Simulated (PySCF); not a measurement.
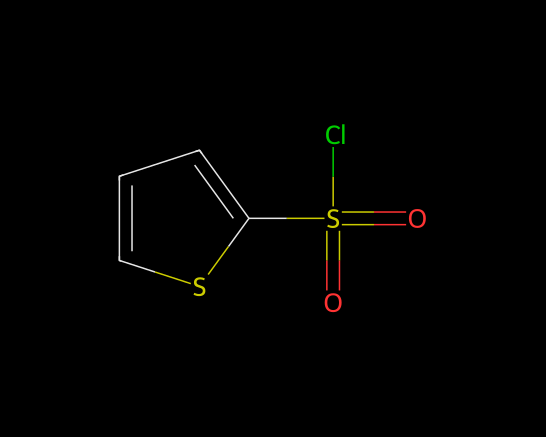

The computed structure is the end point of a GFN2-xTB optimisation. No frequency run is at hand to confirm it as a minimum. Level of theory: ωB97X-D/def2-SVPD, gas phase (PySCF 2.14.0). Excitations: vertical, linear response.

Q: Estimate the mean static polarisability.

A: 101.5 bohr³.

Q: Estimate the HOMO energy (Kohn–Sham orbital).

A: −9.86 eV.

Q: What is the lowest vertical singlet excitation?

A: 5.15 eV.

Q: What is the dipole moment?

A: 5.27 D.

Run time: the TDDFT wB97X-D/def2-SVPD run behind this (12 atoms in its input) needed 87 s of wall time on one thread of Arm Neoverse N1, with a peak memory of 0.98 GiB. The host was shared with other jobs, which can slow a run.
